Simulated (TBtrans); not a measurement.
# Conductance against thickness: layers of NaCl(001) between Na(100) leads

Runs of layers of NaCl(001) between Na(100) leads, by LDA in SIESTA and TBtrans, DZP basis; each point is a run of its own. The atoms stand where they were built, without relaxation. Both spins are treated alike. The vertical scale is logarithmic.

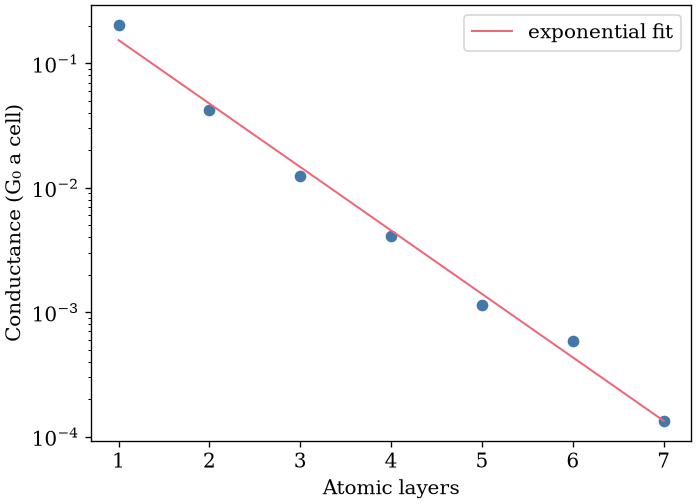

The conductance falls by a factor e for every 0.85 layers, which is a decay of β = 1.17 per layer.

Values given without a source come from calculations.

Measured cost of this study's runs, whether or not they are used above (TBtrans, transmission, LDA, k-mesh 6×6×2, basis DZP, transverse mesh 12×12), all on 4 MPI ranks of Arm Neoverse V2, shared host:

| formula | atoms | wall time |
| --- | --- | --- |
| Na14Cl | 15 | 7 s |
| Na7Cl | 16 | 7.1 s |
| Na16Cl3 | 19 | 7.7 s |
| Na4Cl | 20 | 7.9 s |
| Na18Cl5 | 23 | 8.7 s |
| Na3Cl | 24 | 8.8 s |
| Na20Cl7 | 27 | 9.5 s |

Each time is that of one step. Some steps read the files of earlier runs, which need not all be listed here.
